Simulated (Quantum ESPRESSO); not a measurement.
# GaN: electron bands

A single layer of GaN with a hexagonal cell, flat, with a = 3.213 Å in the plane. The plot shows bands computed with PBE in Quantum ESPRESSO (a plane-wave cutoff of 980 eV). Dots are the computed points. Zero is the top of the valence band.

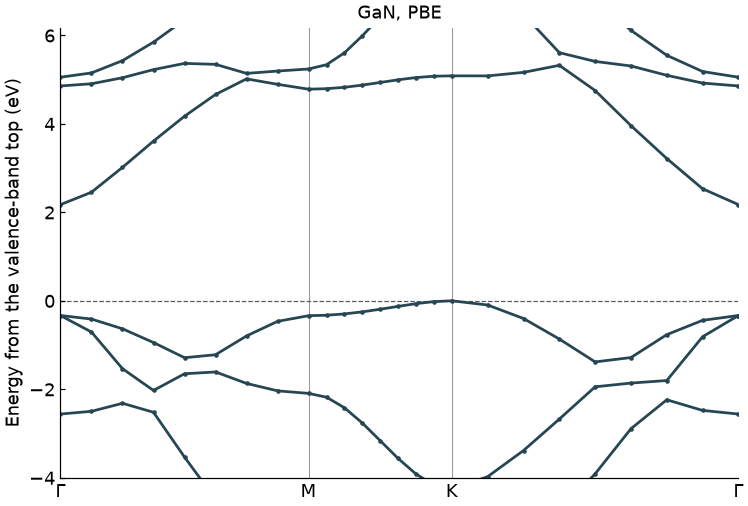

**Where on the path is the highest filled state?** At K.

**Where does the lowest empty state lie?** At Γ.

**Is the gap on this path direct, and how large is it?** Indirect, 2.17 eV; the smallest vertical gap is 2.51 eV.

PBE as a rule gives too small a gap, so the measured one is probably larger.

Wall times in the study that this comes from, which may hold more runs than are used here (Quantum ESPRESSO's pw.x, PBE, GaN, 2 atoms, cutoff 72 Ry), all on 4 MPI ranks of Arm Neoverse V1, shared host:

| run | k-mesh | wall time |
| --- | --- | --- |
| SCF | 12×12×1 | 15 s |
| bands at fixed density | – | 6.3 s |

Each time is that of one step. Some steps read the files of earlier runs, which need not all be listed here.

[This study's Quantum ESPRESSO runs used version 7.5.]
